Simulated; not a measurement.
**Be18Ga: geometry relaxation (part 2 of 2)**

Continued. System: Be18Ga (slab, 19 atoms in the cell). Method: DFT PBEsol, scalar-relativistic, plane waves, PAW, no spin polarisation; cutoff 420 eV, 4×3×1 k-mesh, Fermi–Dirac smearing of 0.05 eV. The input holds or restrains some coordinates. It belongs to a series of runs on one base structure; here: end point A relaxed.

Geometry of the input (Å; fractional positions):
```
4.5800  0.0000  0.0000
3.4350  5.9496  0.0000
0.0000  0.0000  15.5884
Be 0.0000  0.0000  0.0642
Be 0.5000  0.0000  0.0642
Be 0.0000  0.3333  0.0642
Be 0.5000  0.3333  0.0642
Be -0.0000  0.6667  0.0642
Be 0.5000  0.6667  0.0642
Be -0.1667  0.2222  0.1792
Be 0.3333  0.2222  0.1792
Be -0.1667  0.5556  0.1792
Be 0.3333  0.5556  0.1792
Be -0.1667  0.8889  0.1792
Be 0.3333  0.8889  0.1792
Be 0.0000  0.0000  0.2943
Be 0.5000  0.0000  0.2943
Be 0.0000  0.3333  0.2943
Be 0.5000  0.3333  0.2943
Be -0.0000  0.6667  0.2943
Be 0.5000  0.6667  0.2943
Ga 0.2761  0.8419  0.4188
```

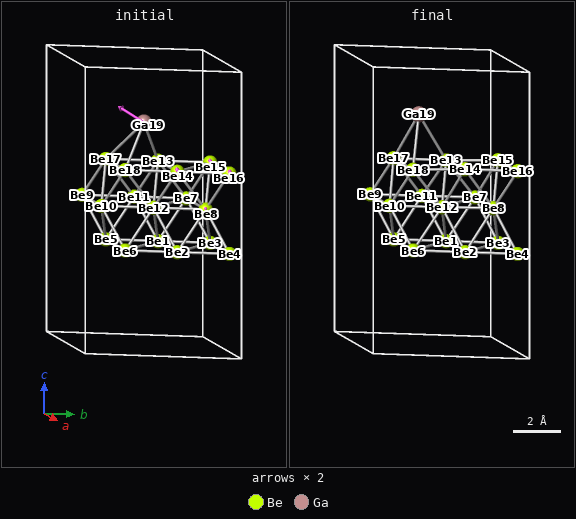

Figure 1. Before (left) and after (right) the restrained relaxation, at one scale (ball-and-stick view of the cell of the calculation, with the vacuum cut short (origin shifted), seen slightly off an axis). The pink arrows give the displacements, magnified 2 times. Ga19 moves most: 0.80 Å. Largest moves by element: Ga 0.80 Å, Be 0.12 Å. The cell stays as it was. Among the contacts that change: Be17–Ga19 2.887 → 2.574 Å, Be18–Ga19 2.243 → 2.544 Å, Be13–Ga19 2.274 → 2.542 Å, Be10–Be16 2.229 → 2.305 Å. Among the angles that change: Be13–Ga19–Be18 60.9° → 54.4°, Be13–Ga19–Be17 51.0° → 53.7°. The energy falls by 10.2 meV per atom in 8 geometry steps. The largest force component left free by the constraints goes from 1.1 to 0.016 eV/Å. (Atoms are counted from 1 in the order of the input.)

```
SCF converged after 6 iterations
Free energy (F): -5362.738371 eV
Harris-Foulkes:  -5362.738371 eV  (|F-HF|=1.64e-8)
Internal energy: -5362.701808 eV  (E = F + TS)
E sigma→0 (E₀):  -5362.720090 eV
Entropy (-TS):   -0.036563 eV (-1.924 meV/atom)
Fermi energy:    -0.070736 eV
--- Per-component energies (eV) ---
  E_band       = -288.768742
  E_kinetic    = 457.338256
  E_local      = -7986.823180  (includes V_loc(G=0)·N_el)
  E_nonlocal   = 501.589095
  E_hartree    = 3788.083924
  E_xc         = -406.744886
  E_vxc        = -412.600626  (∫ρ·V_xc dr)
  E_paw        = -2972.586605  (= ΣΔE_a)
  E_vpaw       = -424.434599  (= ΣTr[D̂ρ^β])
  E_aug_tail   = -0.000121  (compensation charges beyond the density's cutoff)
  E_ewald      = 1255.407167
  E_core_change = 1.034542  (= ΣΔE_core)
  E_smearing   = -0.036563  (= −TS)
  E_closure    = 0.000000  (closes the sum)
  Σ components = -5362.738371   (vs F -5362.738371, Δ=0.00e0)
--- Forces (eV/Å), atoms counted from 1 ---
  atom   1  Be    -0.07012581     0.02808303    -0.03643668
  atom   2  Be     0.08584888    -0.01526935    -0.00153867
  atom   3  Be     0.04609365     0.00467051     0.08518855
  atom   4  Be    -0.04710295    -0.07334867     0.00677992
  atom   5  Be    -0.13496194     0.07233820    -0.03748575
  atom   6  Be     0.11846074    -0.01514477    -0.01425465
  atom   7  Be    -0.00048857    -0.01140935     0.00574890
  atom   8  Be    -0.00123273     0.01567912     0.00260562
  atom   9  Be    -0.00988261    -0.00212424    -0.00088968
  atom  10  Be     0.01575493    -0.00819205     0.00386156
  atom  11  Be     0.01086892     0.01080258    -0.00506885
  atom  12  Be    -0.00486970    -0.00897479     0.00571783
  atom  13  Be     0.00100327     0.00285234     0.01074551
  atom  14  Be    -0.00259350     0.00770051    -0.01011183
  atom  15  Be    -0.00165426     0.00146660     0.00014312
  atom  16  Be    -0.00175979    -0.01032424    -0.00175182
  atom  17  Be    -0.00302705    -0.00066598    -0.01237812
  atom  18  Be    -0.00349188    -0.00003638     0.01520610
  atom  19  Ga     0.00315473     0.00188931    -0.01594614
  max |Σ_I F_I| component: 1.35e-4 eV/Å
--- Relaxed structure (9 steps of the walk, 9 accepted, 0 SCFs on fresh bases) ---
  F+E_penalty+E_count = -5362.73837123 eV   max|allowed force component| = 1.595e-2 eV/Å
  atoms:
    - { symbol: Be, position: [0.0, 0.0, 0.0641501] }
    - { symbol: Be, position: [0.5, 0.0, 0.0641501] }
    - { symbol: Be, position: [2.7755575615628914e-17, 0.33333330000000005, 0.0641501] }
    - { symbol: Be, position: [0.5, 0.33333330000000005, 0.0641501] }
    - { symbol: Be, position: [0.0, 0.6666667, 0.0641501] }
    - { symbol: Be, position: [0.5000000000000001, 0.6666667, 0.0641501] }
    - { symbol: Be, position: [-0.1706961161735493, 0.22840506791111836, 0.18188361820659474] }
    - { symbol: Be, position: [0.3344569001979301, 0.22077808845748143, 0.18315929991457128] }
    - { symbol: Be, position: [-0.16368411915612752, 0.5551417491193881, 0.18104317291411973] }
    - { symbol: Be, position: [0.32954278842409324, 0.5577695313305077, 0.17967070450753583] }
    - { symbol: Be, position: [-0.16995716581510667, 0.8878617921572084, 0.18126328926562063] }
    - { symbol: Be, position: [0.3359728857594594, 0.8914920799363876, 0.18075865881292252] }
    - { symbol: Be, position: [-0.004762100877753224, 0.0027274653692353056, 0.2947953614914507] }
    - { symbol: Be, position: [0.499832686703423, -0.0022874319346605056, 0.3016564071087004] }
    - { symbol: Be, position: [0.00012773203376872933, 0.33220296288272816, 0.30055459498271614] }
    - { symbol: Be, position: [0.4952983216450606, 0.33633436414707313, 0.30097348440825833] }
    - { symbol: Be, position: [-0.0032115187032817905, 0.6657358992496712, 0.29605355837559116] }
    - { symbol: Be, position: [0.5026360752010824, 0.664354917781126, 0.29513006168122097] }
    - { symbol: Ga, position: [0.17116974085117476, 0.7839858452839847, 0.4347927919838913] }
```

### Trajectory as extended XYZ (Å, eV, eV/Å), 9 frames, from step=1 to step=9
```
19
Lattice="4.5800 0.0000 0.0000 3.4350 5.9496 0.0000 0.0000 0.0000 15.5884" Properties=species:S:1:pos:R:3:forces:R:3 step=1 energy=-5362.54413
Be    0.0000    0.0000    1.0000   -0.0965   0.0138  -0.0684
Be    2.2900    0.0000    1.0000    0.1010  -0.0065  -0.1191
Be    1.1450    1.9832    1.0000    0.0423   0.0622  -0.0548
Be    3.4350    1.9832    1.0000   -0.0550  -0.0707  -0.0522
Be    2.2900    3.9664    1.0000   -0.0726  -0.0173  -0.0832
Be    4.5800    3.9664    1.0000    0.0603  -0.0128  -0.0798
Be    0.0000    1.3221    2.7942    0.0270   0.0419   0.0442
Be    2.2900    1.3221    2.7942    0.0088   0.0649   0.0468
Be    1.1450    3.3053    2.7942    0.1176   0.0545   0.0483
Be    3.4350    3.3053    2.7942    0.0090  -0.0362  -0.0811
Be    2.2900    5.2885    2.7942   -0.0006  -0.0333   0.0224
Be    4.5800    5.2885    2.7942    0.0487   0.0018   0.0420
Be    0.0000    0.0000    4.5884   -0.2982   0.4025  -0.6602
Be    2.2900    0.0000    4.5884    0.0181   0.0318   0.0853
Be    1.1450    1.9832    4.5884   -0.0049  -0.1049   0.2132
Be    3.4350    1.9832    4.5884   -0.0636  -0.0279   0.2005
Be    2.2900    3.9664    4.5884   -0.0021   0.0527   0.2026
Be    4.5800    3.9664    4.5884    0.1510  -0.4627  -0.7734
Ga    4.1566    5.0089    6.5284    0.0094   0.0462   1.0684
19
Lattice="4.5800 0.0000 0.0000 3.4350 5.9496 0.0000 0.0000 0.0000 15.5884" Properties=species:S:1:pos:R:3:forces:R:3 step=2 energy=-5362.66122
Be    0.0000    0.0000    1.0000   -0.1135   0.0191  -0.0598
Be    2.2900    0.0000    1.0000    0.1187  -0.0111  -0.0856
Be    1.1450    1.9832    1.0000    0.0508   0.0576  -0.0151
Be    3.4350    1.9832    1.0000   -0.0644  -0.0895  -0.0221
Be    2.2900    3.9664    1.0000   -0.0790   0.0043  -0.0515
Be    4.5800    3.9664    1.0000    0.0864  -0.0167  -0.0726
Be    0.0002    1.3332    2.8081   -0.0018   0.0530   0.0209
Be    2.2891    1.3274    2.8145    0.0214  -0.0157   0.0126
Be    1.1591    3.3063    2.8087    0.0599   0.0442   0.0196
Be    3.4340    3.3012    2.7984   -0.0468   0.0135  -0.0472
Be    2.2864    5.2865    2.8039   -0.0270  -0.0525   0.0184
Be    4.5826    5.2908    2.8005    0.0273   0.0292   0.0278
Be   -0.0214    0.0152    4.5741   -0.1192   0.1501  -0.3069
Be    2.2761   -0.0031    4.6152    0.0400   0.0000   0.0500
Be    1.1376    1.9734    4.6336   -0.0049  -0.0361   0.0918
Be    3.4190    1.9823    4.6300   -0.0021   0.0143   0.0959
Be    2.2873    3.9713    4.6264   -0.0128   0.0082   0.0772
Be    4.5765    3.9483    4.5707    0.0758  -0.1881  -0.3658
Ga    4.1333    4.9998    6.6026   -0.0089   0.0163   0.6113
19
Lattice="4.5800 0.0000 0.0000 3.4350 5.9496 0.0000 0.0000 0.0000 15.5884" Properties=species:S:1:pos:R:3:forces:R:3 step=3 energy=-5362.72590
Be    0.0000    0.0000    1.0000   -0.1443   0.0357  -0.0160
Be    2.2900    0.0000    1.0000    0.1412  -0.0355  -0.0275
Be    1.1450    1.9832    1.0000    0.0576   0.0515   0.0559
Be    3.4350    1.9832    1.0000   -0.0599  -0.0889   0.0275
Be    2.2900    3.9664    1.0000   -0.1086   0.0503  -0.0160
Be    4.5800    3.9664    1.0000    0.1130  -0.0067  -0.0349
Be   -0.0013    1.3547    2.8310   -0.0026   0.0048  -0.0008
Be    2.2956    1.3245    2.8416   -0.0054  -0.0356  -0.0024
Be    1.1698    3.3150    2.8296   -0.0114  -0.0155  -0.0070
Be    3.4212    3.3096    2.8072   -0.0162   0.0147  -0.0065
Be    2.2792    5.2787    2.8247   -0.0217  -0.0095   0.0074
Be    4.5869    5.3044    2.8189    0.0189   0.0177  -0.0335
Be   -0.0291    0.0200    4.5853    0.0167   0.0039   0.0204
Be    2.2801   -0.0074    4.6656   -0.0098  -0.0096   0.0118
Be    1.1374    1.9683    4.6857    0.0053   0.0164  -0.0102
Be    3.4186    1.9931    4.6830    0.0020  -0.0025   0.0066
Be    2.2827    3.9724    4.6738    0.0211   0.0172  -0.0015
Be    4.5736    3.9461    4.5766    0.0197  -0.0037   0.0142
Ga    4.0892    4.9766    6.7785   -0.0157  -0.0047   0.0101
19
Lattice="4.5800 0.0000 0.0000 3.4350 5.9496 0.0000 0.0000 0.0000 15.5884" Properties=species:S:1:pos:R:3:forces:R:3 step=4 energy=-5362.72697
Be    0.0000    0.0000    1.0000   -0.1495   0.0365  -0.0117
Be    2.2900    0.0000    1.0000    0.1501  -0.0371  -0.0270
Be    1.1450    1.9832    1.0000    0.0583   0.0453   0.0619
Be    3.4350    1.9832    1.0000   -0.0580  -0.0857   0.0320
Be    2.2900    3.9664    1.0000   -0.1114   0.0551  -0.0127
Be    4.5800    3.9664    1.0000    0.1142  -0.0119  -0.0311
Be   -0.0013    1.3555    2.8327    0.0047   0.0084  -0.0018
Be    2.2961    1.3197    2.8433   -0.0019  -0.0113   0.0005
Be    1.1699    3.3130    2.8300    0.0016  -0.0071  -0.0003
Be    3.4199    3.3113    2.8079   -0.0025   0.0045  -0.0019
Be    2.2778    5.2774    2.8278   -0.0115  -0.0009   0.0003
Be    4.5897    5.3062    2.8169    0.0063   0.0038  -0.0078
Be   -0.0249    0.0220    4.5898    0.0119  -0.0071   0.0087
Be    2.2807   -0.0087    4.6723    0.0043   0.0020   0.0064
Be    1.1417    1.9715    4.6867   -0.0007  -0.0016  -0.0045
Be    3.4214    1.9933    4.6872    0.0032   0.0089  -0.0026
Be    2.2897    3.9761    4.6766   -0.0074  -0.0065  -0.0071
Be    4.5793    3.9459    4.5799    0.0039   0.0123   0.0159
Ga    4.0675    4.9660    6.7902   -0.0157  -0.0076  -0.0167
19
Lattice="4.5800 0.0000 0.0000 3.4350 5.9496 0.0000 0.0000 0.0000 15.5884" Properties=species:S:1:pos:R:3:forces:R:3 step=5 energy=-5362.72847
Be    0.0000    0.0000    1.0000   -0.1500   0.0361  -0.0123
Be    2.2900    0.0000    1.0000    0.1526  -0.0361  -0.0289
Be    1.1450    1.9832    1.0000    0.0628   0.0391   0.0669
Be    3.4350    1.9832    1.0000   -0.0595  -0.0818   0.0287
Be    2.2900    3.9664    1.0000   -0.1161   0.0604  -0.0138
Be    4.5800    3.9664    1.0000    0.1191  -0.0162  -0.0265
Be   -0.0002    1.3572    2.8329    0.0070   0.0080  -0.0006
Be    2.2966    1.3151    2.8446   -0.0037   0.0092   0.0079
Be    1.1703    3.3104    2.8298    0.0046   0.0010   0.0048
Be    3.4192    3.3131    2.8074    0.0072  -0.0002  -0.0012
Be    2.2753    5.2767    2.8295   -0.0004   0.0002  -0.0039
Be    4.5925    5.3078    2.8145   -0.0001  -0.0078   0.0137
Be   -0.0214    0.0231    4.5908    0.0064  -0.0054  -0.0062
Be    2.2817   -0.0091    4.6794    0.0047   0.0013   0.0061
Be    1.1444    1.9726    4.6864   -0.0013  -0.0032  -0.0015
Be    3.4239    1.9954    4.6888   -0.0015   0.0072  -0.0047
Be    2.2918    3.9769    4.6757   -0.0160  -0.0145  -0.0187
Be    4.5833    3.9469    4.5818   -0.0001   0.0122   0.0075
Ga    3.9990    4.9319    6.7917   -0.0158  -0.0094  -0.0172
19
Lattice="4.5800 0.0000 0.0000 3.4350 5.9496 0.0000 0.0000 0.0000 15.5884" Properties=species:S:1:pos:R:3:forces:R:3 step=6 energy=-5362.73249
Be    0.0000    0.0000    1.0000   -0.1357   0.0347  -0.0171
Be    2.2900    0.0000    1.0000    0.1430  -0.0291  -0.0260
Be    1.1450    1.9832    1.0000    0.0701   0.0265   0.0759
Be    3.4350    1.9832    1.0000   -0.0634  -0.0762   0.0177
Be    2.2900    3.9664    1.0000   -0.1247   0.0694  -0.0219
Be    4.5800    3.9664    1.0000    0.1286  -0.0196  -0.0186
Be    0.0024    1.3618    2.8322    0.0043  -0.0021   0.0025
Be    2.2959    1.3099    2.8489   -0.0028   0.0253   0.0092
Be    1.1709    3.3062    2.8281   -0.0029   0.0067   0.0035
Be    3.4197    3.3163    2.8041    0.0172  -0.0034   0.0021
Be    2.2707    5.2758    2.8299    0.0160   0.0062  -0.0073
Be    4.5977    5.3089    2.8126   -0.0085  -0.0175   0.0245
Be   -0.0167    0.0246    4.5869    0.0012  -0.0053   0.0000
Be    2.2820   -0.0111    4.6934    0.0070   0.0062  -0.0068
Be    1.1469    1.9744    4.6848   -0.0047  -0.0037   0.0023
Be    3.4257    1.9994    4.6891   -0.0003   0.0011  -0.0020
Be    2.2906    3.9748    4.6633   -0.0233  -0.0196  -0.0326
Be    4.5885    3.9486    4.5829   -0.0064   0.0098   0.0115
Ga    3.8253    4.8434    6.7859   -0.0147  -0.0092  -0.0169
19
Lattice="4.5800 0.0000 0.0000 3.4350 5.9496 0.0000 0.0000 0.0000 15.5884" Properties=species:S:1:pos:R:3:forces:R:3 step=7 energy=-5362.73629
Be    0.0000    0.0000    1.0000   -0.1069   0.0314  -0.0256
Be    2.2900    0.0000    1.0000    0.1190  -0.0212  -0.0176
Be    1.1450    1.9832    1.0000    0.0651   0.0136   0.0811
Be    3.4350    1.9832    1.0000   -0.0609  -0.0751   0.0087
Be    2.2900    3.9664    1.0000   -0.1305   0.0714  -0.0322
Be    4.5800    3.9664    1.0000    0.1291  -0.0196  -0.0159
Be    0.0034    1.3625    2.8326   -0.0005  -0.0089   0.0005
Be    2.2933    1.3095    2.8528    0.0002   0.0218   0.0011
Be    1.1672    3.3031    2.8251   -0.0109   0.0075  -0.0014
Be    3.4222    3.3174    2.8009    0.0153  -0.0040   0.0057
Be    2.2696    5.2767    2.8274    0.0171   0.0144  -0.0045
Be    4.6004    5.3066    2.8137   -0.0101  -0.0132   0.0171
Be   -0.0151    0.0239    4.5860    0.0030  -0.0186   0.0148
Be    2.2806   -0.0125    4.6997    0.0079   0.0030  -0.0109
Be    1.1448    1.9750    4.6834   -0.0017  -0.0003   0.0042
Be    3.4246    2.0000    4.6897    0.0005   0.0035  -0.0024
Be    2.2830    3.9689    4.6408   -0.0177  -0.0173  -0.0298
Be    4.5886    3.9485    4.5866   -0.0117   0.0156   0.0226
Ga    3.6505    4.7534    6.7774   -0.0064  -0.0040  -0.0152
19
Lattice="4.5800 0.0000 0.0000 3.4350 5.9496 0.0000 0.0000 0.0000 15.5884" Properties=species:S:1:pos:R:3:forces:R:3 step=8 energy=-5362.73629
Be    0.0000    0.0000    1.0000   -0.1069   0.0314  -0.0257
Be    2.2900    0.0000    1.0000    0.1190  -0.0211  -0.0177
Be    1.1450    1.9832    1.0000    0.0652   0.0136   0.0810
Be    3.4350    1.9832    1.0000   -0.0609  -0.0751   0.0087
Be    2.2900    3.9664    1.0000   -0.1305   0.0714  -0.0323
Be    4.5800    3.9664    1.0000    0.1291  -0.0196  -0.0160
Be    0.0034    1.3625    2.8326   -0.0005  -0.0089   0.0004
Be    2.2933    1.3095    2.8528    0.0002   0.0219   0.0011
Be    1.1672    3.3031    2.8251   -0.0108   0.0075  -0.0014
Be    3.4222    3.3174    2.8009    0.0153  -0.0040   0.0056
Be    2.2696    5.2767    2.8274    0.0172   0.0144  -0.0045
Be    4.6004    5.3066    2.8137   -0.0101  -0.0132   0.0171
Be   -0.0151    0.0239    4.5860    0.0030  -0.0187   0.0148
Be    2.2806   -0.0125    4.6997    0.0079   0.0030  -0.0109
Be    1.1448    1.9750    4.6834   -0.0016  -0.0003   0.0043
Be    3.4246    2.0000    4.6897    0.0005   0.0034  -0.0024
Be    2.2830    3.9689    4.6408   -0.0177  -0.0172  -0.0298
Be    4.5886    3.9485    4.5866   -0.0117   0.0157   0.0226
Ga    3.6505    4.7534    6.7774   -0.0064  -0.0040  -0.0153
19
Lattice="4.5800 0.0000 0.0000 3.4350 5.9496 0.0000 0.0000 0.0000 15.5884" Properties=species:S:1:pos:R:3:forces:R:3 step=9 energy=-5362.73837
Be    0.0000    0.0000    1.0000   -0.0701   0.0281  -0.0364
Be    2.2900    0.0000    1.0000    0.0858  -0.0153  -0.0015
Be    1.1450    1.9832    1.0000    0.0461   0.0047   0.0852
Be    3.4350    1.9832    1.0000   -0.0471  -0.0733   0.0068
Be    2.2900    3.9664    1.0000   -0.1350   0.0723  -0.0375
Be    4.5800    3.9664    1.0000    0.1185  -0.0151  -0.0143
Be    0.0028    1.3589    2.8353   -0.0005  -0.0114   0.0057
Be    2.2902    1.3135    2.8552   -0.0012   0.0157   0.0026
Be    1.1572    3.3029    2.8222   -0.0099  -0.0021  -0.0009
Be    3.4252    3.3185    2.8008    0.0158  -0.0082   0.0039
Be    2.2714    5.2824    2.8256    0.0109   0.0108  -0.0051
Be    4.6010    5.3040    2.8177   -0.0049  -0.0090   0.0057
Be   -0.0124    0.0162    4.5954    0.0010   0.0029   0.0107
Be    2.2814   -0.0136    4.7024   -0.0026   0.0077  -0.0101
Be    1.1417    1.9765    4.6852   -0.0017   0.0015   0.0001
Be    3.4238    2.0011    4.6917   -0.0018  -0.0103  -0.0018
Be    2.2721    3.9609    4.6150   -0.0030  -0.0007  -0.0124
Be    4.5841    3.9526    4.6006   -0.0035   0.0000   0.0152
Ga    3.4769    4.6644    6.7777    0.0032   0.0019  -0.0159
```

### Results in brief

```json
{"quantity": "outcome", "value": "converged under the restraints of the input"}
{"quantity": "electrons treated", "value": "49"}
{"quantity": "free energy", "value": "−5362.7384 eV"}
{"quantity": "Fermi energy", "value": "−0.071 eV"}
{"quantity": "final volume", "value": "424.77 Å³"}
{"quantity": "largest force (length of the vector) at the end, held atoms and coordinates included", "value": "0.158 eV/Å"}
{"quantity": "wall time", "value": "54 s"}
{"quantity": "peak memory", "value": "0.55 GiB"}
```
